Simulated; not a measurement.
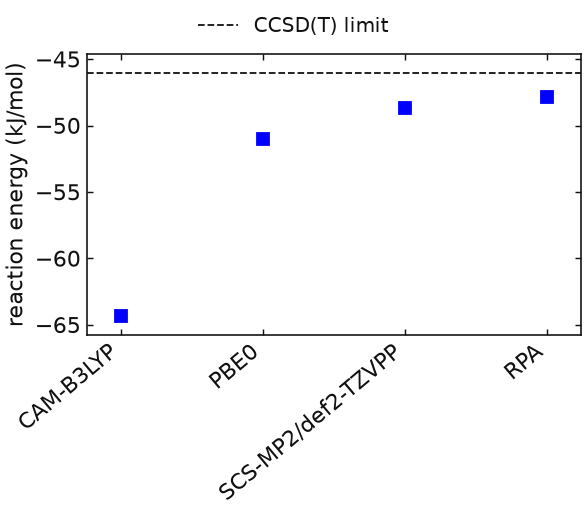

Electronic reaction energy of BNH₃TeF (NB(F)[TeH]) + NH₃ (N) → BN₂H₄F (NB(N)F) + H₂Te ([TeH2]) (SMILES in brackets) at several levels (functionals in def2-TZVPP unless a basis is named), isolated molecules at PBE0-D4 triple-zeta geometries, minima by their frequencies, no zero-point or thermal terms. The line is frozen-core CCSD(T) at the basis limit (MP2 extrapolated from triple and quadruple zeta, plus CCSD(T) less MP2 in a smaller set). RPA holds a correlation term that converges slowly with the basis, so part of the distance to the limit is basis error. The distance of SCS-MP2/def2-TZVPP to the limit includes basis error. Core potentials past Kr.

Q: What do zero-point energy and temperature add?

A: Zero-point change −8.2 kJ/mol; at 298.15 K and 1 bar the CCSD(T) limit plus thermal terms gives an enthalpy of reaction of −55.0 and a free energy of −55.0 kJ/mol (harmonic PBE0-D4 modes, ideal gas).

Q: Which level comes closest to the line (CCSD(T) limit), and which misses most?

A: Closest RPA (−47.8 kJ/mol), against −46.1 kJ/mol; farthest CAM-B3LYP (−64.3 kJ/mol).

Known limits of this run: outer-core shells are correlated without core-valence functions, which makes the correlated values less sure; spin-orbit coupling is left out, and with Te it can shift these values.
